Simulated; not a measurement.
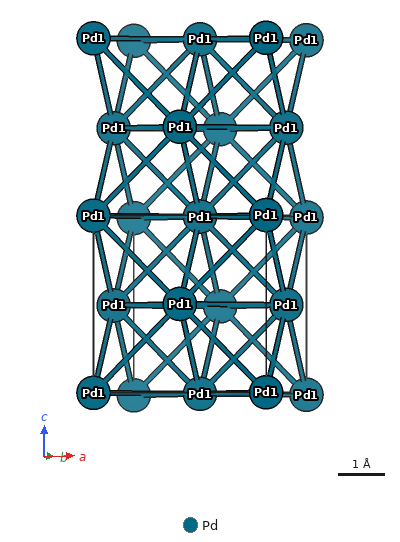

The structure (ball-and-stick view of the cell 4 times as large as that of the calculation, set on its symmetry axes, repeated 1 × 1 × 2, seen at an oblique angle; atoms are numbered from 1 in the order of the input). Near neighbours in the crystal (not all of them lie inside the picture): Pd has 12 Pd at 2.77 Å.

Run report: Pd, single-point calculation

The run: single-point calculation of Pd (1 atom in the cell). Method and program: DFT, r2SCANh, plane waves (500 eV) with PAW, scalar-relativistic, no spin polarisation.

The geometry comes from this level: r2SCAN. Figures and captions count atoms from 1; the log counts them from 0 in places.

**Log**
```
Engine: dft, x86_64-unknown-linux-gnu
Pseudopotentials: kind: paw
Pseudopotential: Pd, paw, valence charge 18, recommended cutoff 500 eV (meta_gga), [file]
Functional definition: r2SCANh
  parameter a = 0.1
  parameter k0 = 0.174
  parameter k1 = 0.065
  parameter a1 = 4.9479
  exchange = (1 - a)*r2scan_x(k0 = k0, k1 = k1, a1 = a1) + a*exact_x
  correlation = r2scan_c
Crystal: 1 atoms, lattice volume = 14.964 Å³
Basis set: ecut = 500 eV, 339 PW (Γ), exchange–correlation on 96×96×96 points (64 copies of the dense FFT grid, shifted against one another)
Bands: 13, of which v1, the nominal top of the filled ones, is band 9 counted from 1 (8 counted from 0)
Symmetry: 48 space group operations
Space group: Fm-3m (ITA 225), of the structure as read, at distance tolerance 2.5e-5 Å
k-points: 20 of 343
Non-local potential: Pd, projectors of the file, l = 0: 2, l = 1: 2, l = 2: 2, l = 3: 1
PAW form: soft (Blöchl's): semilocal exchange-correlation on the pseudo side does not see the compensation charge
PAW frozen core: Pd, regenerated for the run's functional, and the local potential with it (the file was generated under x = pbe(κ = 0.804, μ = 0.2195149727645171), c = pbe(β = 0.06672455060314922))
PAW one-centre angular grid: Pd, 590 points (default); XC on 160 Gauss nodes
Initial density: superposition of atomic densities (neutral atoms: chi_scale 0, normalization atom), corrected by the library's trained network
Initial wavefunctions: pseudopotential atomic-orbital guess
Functional: x = r2scan, c = r2scan; τ floored in thin density (d = 2e-4 eV/Å³), warm-up for x = 0.9 r2scan + 0.1 exact, c = r2scan; τ floored in thin density (d = 2e-4 eV/Å³)
SCF iter   1: F=—  HF=-6985.786867 eV  |F-HF|=—  |Δ(HF+E_count)|=         —  Δρ=2.20e-2  dr2=5.59e-2  dr2_τ=9.39e-3  ethr=1.77e-3  ⟨swp⟩=8.3  Hψ=1198  notcnv=0
preconditioner: auto → none  [metal: Δε(μ)=0.060 eV  Ē_g=14.760 eV  σ=0.100 eV  W_gap=0.15  n_scr=8 (ndim 8)  ℏωp=30.4 eV  f_vac=0.000  D(μ)=2.11/eV (n_scr^D=26)  sad-step TF]
SCF iter   2: F=—  HF=-6985.789890 eV  |F-HF|=—  |Δ(HF+E_count)|=   3.02e-3  Δρ=9.83e-3  dr2=6.21e-3  dr2_τ=1.25e-3  ethr=3.11e-4  ⟨swp⟩=2.8  Hψ=537  notcnv=0
SCF iter   3: F=—  HF=-6985.792134 eV  |F-HF|=—  |Δ(HF+E_count)|=   2.24e-3  Δρ=4.60e-3  dr2=3.09e-3  dr2_τ=1.54e-4  ethr=3.45e-5  ⟨swp⟩=2.0  Hψ=453  notcnv=0
iter 4 solved again at ethr=4.30e-7 eV; its pass at ethr=1.71e-5 eV (dr2=7.73e-5 eV) is discarded
SCF iter   4: F=—  HF=-6985.791695 eV  |F-HF|=—  |Δ(HF+E_count)|=   4.39e-4  Δρ=7.42e-4  dr2=7.58e-5  dr2_τ=3.07e-6  ethr=4.30e-7  ⟨swp⟩=2.8  Hψ=996  notcnv=0
SCF iter   5: F=—  HF=-6985.791747 eV  |F-HF|=—  |Δ(HF+E_count)|=   5.18e-5  Δρ=3.29e-4  dr2=1.42e-5  dr2_τ=6.53e-7  ethr=4.21e-7  ⟨swp⟩=3.0  Hψ=570  notcnv=0
SCF iter   6: F=—  HF=-6985.791745 eV  |F-HF|=—  |Δ(HF+E_count)|=   2.12e-6  Δρ=1.38e-4  dr2=2.53e-6  dr2_τ=8.73e-8  ethr=7.89e-8  ⟨swp⟩=2.0  Hψ=448  notcnv=0
SCF iter   7: F=—  HF=-6985.791745 eV  |F-HF|=—  |Δ(HF+E_count)|=   4.51e-7  Δρ=2.46e-5  dr2=8.28e-8  dr2_τ=1.71e-9  ethr=1.41e-8  ⟨swp⟩=2.8  Hψ=480  notcnv=0
SCF iter   8: F=-6985.791745 eV  HF=-6985.791745 eV  |F-HF|=4.51e-10  |Δ(HF+E_count)|=   7.20e-9  Δρ=2.65e-6  dr2=7.62e-10  dr2_τ=7.83e-11  ethr=4.60e-10  ⟨swp⟩=3.0  Hψ=556  notcnv=0
SCF 1 converged in 8 iterations: F = -6985.791745 eV  dr2 = 7.62e-10
  greatest PAW one-centre occupation: 1.003 electrons in one spin orbital (limit 2), on the Pd atom at site 0 (counted from 0), in its partial waves of l = 0
Initial density: handed on by an earlier stage of this run
Initial wavefunctions: those handed on with the density
Functional: x = 0.9 r2scan + 0.1 exact, c = r2scan; τ floored in thin density (d = 2e-4 eV/Å³)
Frozen-core exchange: fock
iter 1 solved again at ethr=1.27e-5 eV; its pass at ethr=1.00e-1 eV (dr2=2.28e-3 eV) is discarded
SCF iter   1: F=—  HF=-6985.243371 eV  |F-HF|=—  |Δ(HF+E_count)|=         —  Δρ=5.69e-3  dr2=3.37e-3  dr2_τ=3.07e-4  ethr=1.27e-5  ⟨swp⟩=3.6  Hψ=1113  notcnv=0
preconditioner: auto → none  [metal: Δε(μ)=0.157 eV  Ē_g=15.640 eV  σ=0.100 eV  W_gap=0.37  n_scr=8 (ndim 8)  ℏωp=30.4 eV  f_vac=0.000  D(μ)=1.49/eV (n_scr^D=14)]
SCF iter   2: F=—  HF=-6985.246458 eV  |F-HF|=—  |Δ(HF+E_count)|=   3.09e-3  Δρ=3.86e-3  dr2=5.29e-4  dr2_τ=5.82e-5  ethr=1.27e-5  ⟨swp⟩=3.0  Hψ=535  notcnv=0
SCF iter   3: F=—  HF=-6985.246973 eV  |F-HF|=—  |Δ(HF+E_count)|=   5.15e-4  Δρ=1.67e-3  dr2=1.07e-4  dr2_τ=1.07e-5  ethr=2.20e-6  ⟨swp⟩=2.0  Hψ=448  notcnv=0
SCF iter   4: F=—  HF=-6985.246967 eV  |F-HF|=—  |Δ(HF+E_count)|=   6.42e-6  Δρ=2.46e-4  dr2=6.53e-6  dr2_τ=6.99e-7  ethr=5.60e-7  ⟨swp⟩=3.0  Hψ=515  notcnv=0
SCF iter   5: F=-6985.246969 eV  HF=-6985.246969 eV  |F-HF|=4.18e-9  |Δ(HF+E_count)|=   1.78e-6  Δρ=3.19e-5  dr2=5.46e-8  dr2_τ=6.83e-9  ethr=2.85e-8  ⟨swp⟩=3.0  Hψ=608  notcnv=0
SCF 2 converged in 5 iterations: F = -6985.246969 eV  dr2 = 5.46e-8
  greatest PAW one-centre occupation: 1.004 electrons in one spin orbital (limit 2), on the Pd atom at site 0 (counted from 0), in its partial waves of l = 0
hybrid outer 1: dexx = +6.060e-3 eV, tail = 2.70e-6 eV
Frozen-core exchange: fock
SCF iter   1: F=—  HF=-6985.247064 eV  |F-HF|=—  |Δ(HF+E_count)|=         —  Δρ=6.85e-5  dr2=3.64e-7  dr2_τ=3.14e-8  ethr=7.51e-8  ⟨swp⟩=4.0  Hψ=638  notcnv=0
preconditioner: auto → none  [insulator: Δε(μ)=0.278 eV  Ē_g=15.629 eV  σ=0.100 eV  W_gap=0.59  n_scr=8 (ndim 8)  ℏωp=30.4 eV  f_vac=0.000  D(μ)=1.08/eV (n_scr^D=14)]
SCF iter   2: F=-6985.247064 eV  HF=-6985.247064 eV  |F-HF|=2.61e-8  |Δ(HF+E_count)|=   5.73e-8  Δρ=3.63e-5  dr2=5.74e-8  dr2_τ=1.27e-8  ethr=1.85e-9  ⟨swp⟩=3.0  Hψ=569  notcnv=0
SCF 3 converged in 2 iterations: F = -6985.247064 eV  dr2 = 5.74e-8
```

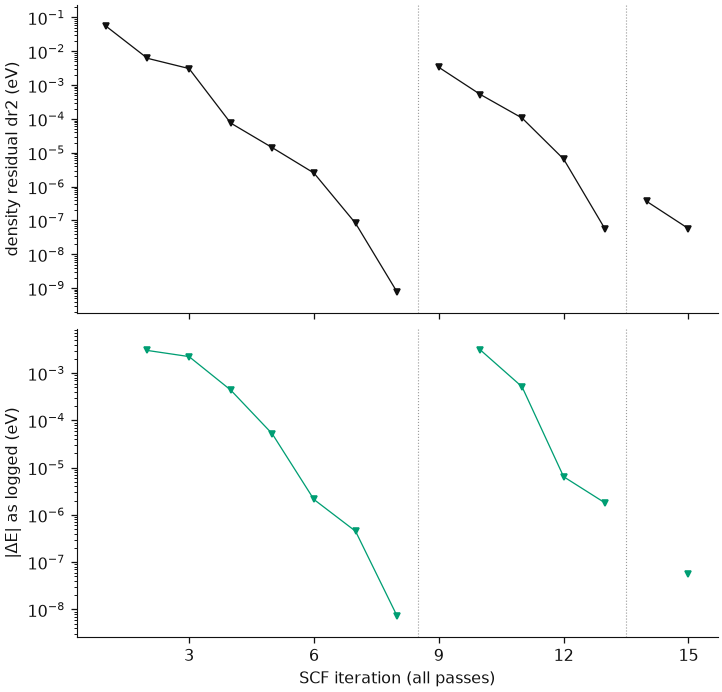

Convergence of the self-consistent field: density residual dr2 and size of the energy change against the SCF iteration. The run starts with a semilocal functional; after that each stretch between dotted lines is one SCF of the hybrid functional between two exact rebuilds of the exchange operator by the outer loop. Early passes are stopped at a loose threshold. The passes take 8, 5 and 2 iterations.

```
hybrid outer 2: dexx = +1.683e-7 eV, tail = 1.51e-7 eV, Δε = 1.61e-3 eV (about 4.18e-4 eV left of the loop's levels)
hybrid SCF converged: 2 outer / 7 inner (+8 warm-up), last move |dexx| = 1.68e-7 eV, tail = 1.51e-7 eV
Stability not checked: this state was not tested for a lower state beside it, because the functional holds exact exchange (a hybrid, or Hartree-Fock), whose exchange loop this test does not read (fock_operator; see scf.lower_state_search)
Free energy (F): -6985.247064 eV
Frozen-core exchange: fock
Harris-Foulkes:  -6985.247064 eV  (|F-HF|=2.61e-8)
Internal energy: -6985.210151 eV  (E = F + TS)
E sigma→0 (E₀):  -6985.228608 eV
Entropy (-TS):   -0.036913 eV (-36.913 meV/atom)
Fermi energy:    19.010836 eV
--- Per-component energies (eV) ---
  E_band       = -177.177593
  E_kinetic    = 516.312495
  E_local      = -1775.784178  (includes V_loc(G=0)·N_el)
  E_nonlocal   = 217.804447
  E_hartree    = 723.440830
  E_xc         = -146.009104
  E_vxc        = -210.516871  (∫ρ·V_xc dr)
  E_exx        = -31.294639  (= α·E_x^exact, valence–valence)
  E_paw        = -3754.885778  (= ΣΔE_a)
  E_vpaw       = -324.269427  (= ΣTr[D̂ρ^β])
  E_aug_tail   = 0.000105  (compensation charges beyond the density's cutoff)
  E_vtau       = 14.974255  (kinetic-family band-sum trace: ∫τ·v_τ [+ j·A + Jᵃ·Aᵃ] dr)
  E_ewald      = -2734.182203
  E_core_change = -0.612124  (= ΣΔE_core)
  E_smearing   = -0.036913  (= −TS)
  E_closure    = 0.000000  (closes the sum)
  Σ components = -6985.247064   (vs F -6985.247064, Δ=9.09e-13)
--- Band table (eV; the first three rows and the last of 20) ---
  k-point 0: bands = ["-68.9487", "-33.1710", "-33.1710", "-33.1710", "11.6883", "15.8024", "15.8024", "15.8024", "17.3473", "17.3473", "37.3502"]
  k-point 1: bands = ["-68.9381", "-33.2559", "-33.1844", "-33.1844", "12.4371", "15.6133", "16.0211", "16.0211", "17.2859", "17.2859", "37.8149"]
  k-point 2: bands = ["-68.9137", "-33.4426", "-33.2130", "-33.2130", "13.4939", "16.0112", "16.0112", "16.4965", "17.8011", "17.8011", "33.4534"]
  k-point 19: bands = ["-68.8738", "-33.4832", "-33.4571", "-33.3228", "14.2386", "14.8705", "15.8221", "17.3392", "19.1170", "27.7726", "28.4559"]
  guard bands above this table: 2 of the run's 13 bands. The solve was not asked for them (output.publish_guard_bands: true or output.eigenvalues: true publishes all)
```

The run was set up as follows.

**The input**
```yaml
crystal:
  lattice:
    - [0.0, 1.9558504392, 1.9558504392]
    - [1.9558504392, 0.0, 1.9558504392]
    - [1.9558504392, 1.9558504392, 0.0]
  atoms:
    - { symbol: Pd, position: [0.0, 0.0, 0.0] }
hamiltonian:
  xc: r2scanh
  pseudopotentials:
    kind: paw
    paw:
      Pd: "pseudopotentials/Pd.paw"
basis:
  ecutwfc: 500
  fft_grid_basis: typed
kpoints:
  mp_grid: { grid: [7, 7, 7], shift: [0, 0, 0] }
magnetization:
  spin_polarized: false
scf:
  occupations: { method: fermi_dirac, width: 0.1 }
```

**Summary**

```json
{"quantity": "outcome", "value": "converged"}
{"quantity": "space group (tolerance 0.01 Å)", "value": "Fm-3m (225)"}
{"quantity": "electrons treated", "value": "18"}
{"quantity": "free energy", "value": "−6985.2471 eV"}
{"quantity": "Fermi energy", "value": "19.011 eV"}
{"quantity": "hardware", "value": "4 threads of an x86-64 CPU, shared host"}
{"quantity": "wall time", "value": "4.3 s (CPU time 13 s)"}
{"quantity": "peak memory", "value": "1.1 GiB"}
```
